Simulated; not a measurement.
# C8H16N2OTi (SMILES C[O][Ti]1234([NH2])([N](C)C)[CH]5[CH]1[CH]2[CH]3[CH]54): what the fields show

Input file:

```
crystal:
  periodic: [false, false, false]
  atoms:
    - {symbol: C, position_ang: [-1.286389, -0.663294, -2.648555]}
    - {symbol: O, position_ang: [-0.173128, -0.722677, -1.812321]}
    - {symbol: Ti, position_ang: [-0.046314, -0.493430, -0.006011]}
    - {symbol: N, position_ang: [-1.542809, -1.297408, 0.854415]}
    - {symbol: N, position_ang: [-0.563796, 1.338982, 0.097285]}
    - {symbol: C, position_ang: [-0.989569, 1.949660, 1.329579]}
    - {symbol: C, position_ang: [-0.178585, 2.320489, -0.884010]}
    - {symbol: C, position_ang: [2.313673, -0.540504, -0.027409]}
    - {symbol: C, position_ang: [1.915338, -0.052801, 1.239805]}
    - {symbol: C, position_ang: [1.263656, -1.099294, 1.917378]}
    - {symbol: C, position_ang: [1.260193, -2.232405, 1.070939]}
    - {symbol: C, position_ang: [1.921757, -1.890172, -0.120789]}
    - {symbol: H, position_ang: [-1.885855, 0.238342, -2.460974]}
    - {symbol: H, position_ang: [-0.965479, -0.648280, -3.696680]}
    - {symbol: H, position_ang: [-1.935450, -1.535743, -2.503966]}
    - {symbol: H, position_ang: [-1.600089, -2.087066, 1.477192]}
    - {symbol: H, position_ang: [-2.473491, -0.971793, 0.625860]}
    - {symbol: H, position_ang: [-1.309195, 1.189773, 2.044331]}
    - {symbol: H, position_ang: [-0.187284, 2.544571, 1.795767]}
    - {symbol: H, position_ang: [-1.834633, 2.632651, 1.156242]}
    - {symbol: H, position_ang: [0.112018, 1.838319, -1.818407]}
    - {symbol: H, position_ang: [-1.008135, 3.011214, -1.095488]}
    - {symbol: H, position_ang: [0.669155, 2.935162, -0.540578]}
    - {symbol: H, position_ang: [2.802687, 0.031679, -0.802391]}
    - {symbol: H, position_ang: [2.065322, 0.950373, 1.610206]}
    - {symbol: H, position_ang: [0.808949, -1.036315, 2.894688]}
    - {symbol: H, position_ang: [0.810551, -3.188945, 1.292585]}
    - {symbol: H, position_ang: [2.036881, -2.521099, -0.988696]}
basis:
  gaussian: {orbitals: def2-TZVPP}
hamiltonian: {xc: pbe0, dispersion: d4}
output: {orbitals: {seedname: orbitals}}
```

Command:

```sh
dft run in.yaml --threads 11 --pin off --events-out ev --progress --plain --max-ram 174080MiB --backend cuda --devices 0, --max-vram 75GiB
```

Geometry: PBE0-D4/def2-TZVP.

Method: RKS PBE0-D4/def2-TZVPP.

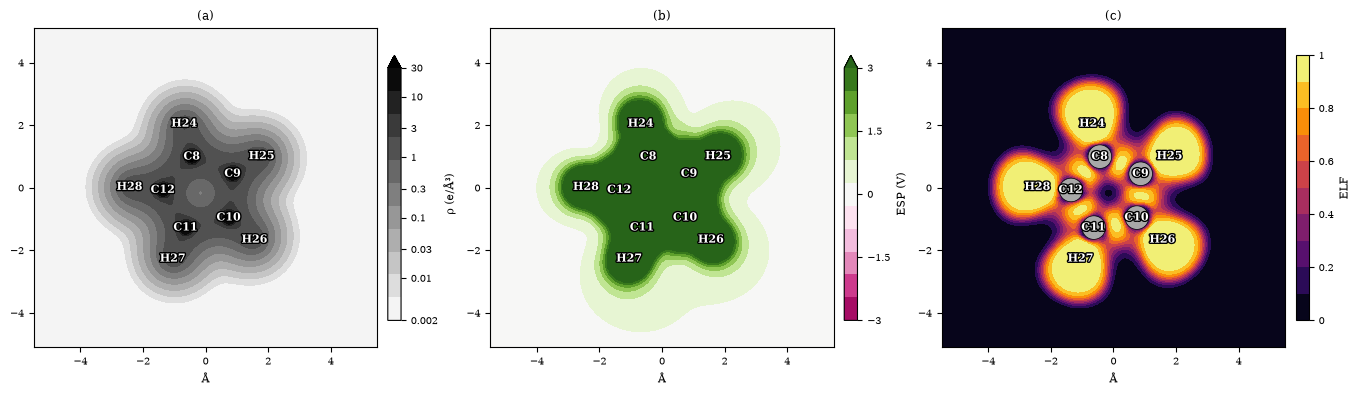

Figure 1. (a) electron density; (b) molecular electrostatic potential; (c) ELF on the plane of atoms C10, C9 and H25. Grey discs cover the atomic cores in the ELF map.

> Describe what can be read from this map.

The plane passes through C and H nuclei. C–C (1.41 Å): ρ at the midpoint is about 2.1 e/Å³; the ELF peaks at about 0.95 between the atoms (localised, covalent bonding). The potential has no marked negative region in this plane.

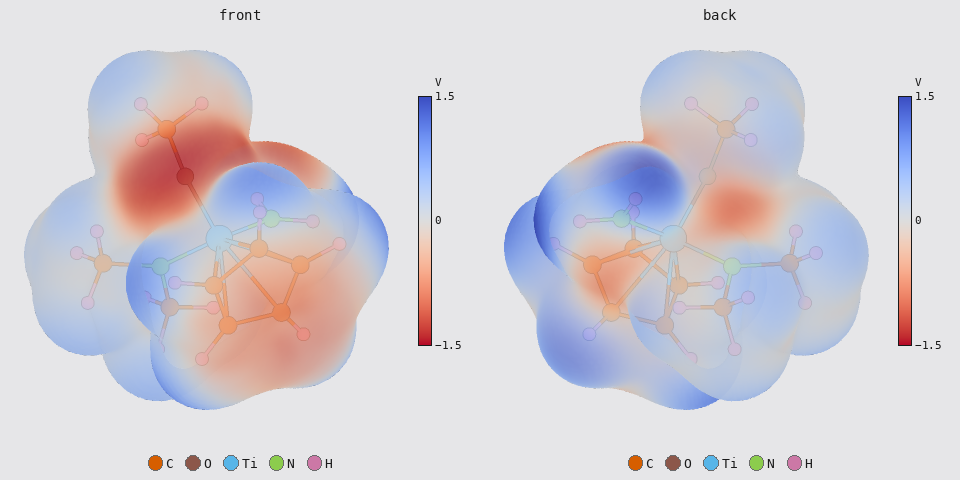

Figure 2. The molecular electrostatic potential painted on the density surface at 0.002 e/bohr³, seen from the front and from behind; the colour scale runs from red (negative) to blue (positive).

> Describe the electrostatic potential map.

The most negative region (about −1.3 V) lies over O2, the most positive (about +1.4 V) over H16 and H17. O2 is a likely acceptor of a hydrogen bond.

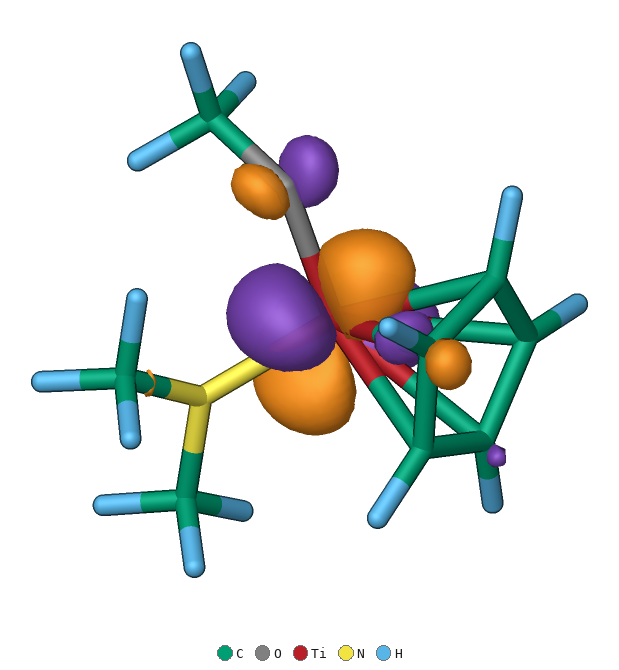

Figure 3. The LUMO at ±0.15 Å⁻³ᐟ² (orange and purple are the two phases), seen across its widest extent.

> Describe this orbital and give its energy.

It lies mainly on Ti3 (about 65 %). Its energy is −0.87 eV.

Cost: the PBE0-D4/def2-TZVPP single point behind this (28 atoms in its input) took 3.8 s of wall time on one NVIDIA H100 GPU, with 11 threads of AMD EPYC 7R13. The host was shared, so the time is rough. The program was a development build.
